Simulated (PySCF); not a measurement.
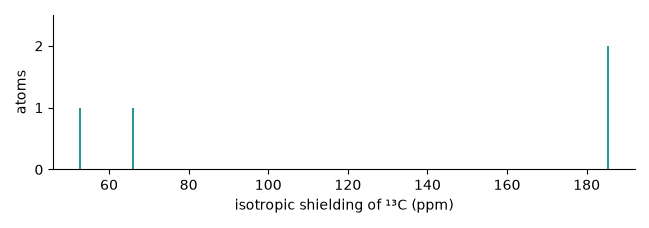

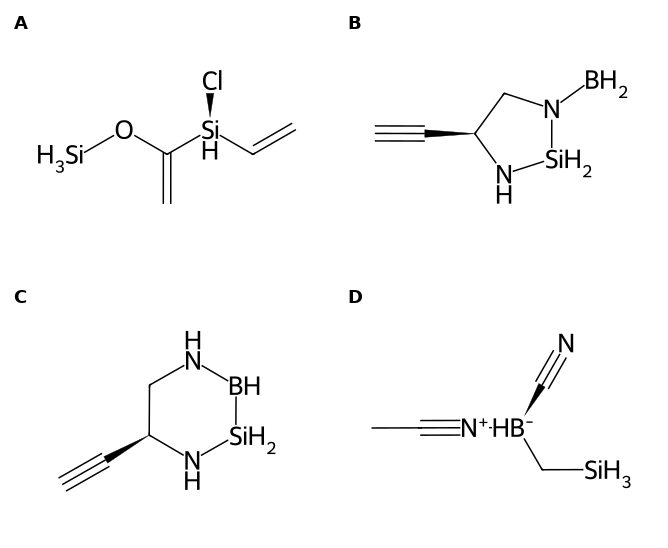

The sticks are computed shieldings of one of the molecules, for one fixed geometry (GFN2-xTB) with near-equal lines merged to their mean. Low shielding means a high chemical shift. Method: GIAO PBE0/pcSseg-1 NMR shielding, non-relativistic, gas phase (PySCF 2.14.0).

Match the spectrum to a structure.

D, `CC#[N+][B@@H-](C#N)C[SiH3]`. Its 4 C atoms give lines at 52.6, 66.0, 185.5 (2 atoms) ppm.

The geometry is semi-empirical. Around B, Si such bond lengths and angles can be off by a tenth of an ångström or more and by several degrees, and values that hang on the shape move with them.

Run times: 4 timed runs behind this (PBE0/pcSseg-1 NMR shielding; inputs of 17 atoms) took 35 to 46 s of wall time each, on one thread of Arm Neoverse V1. The hosts were shared with other jobs.
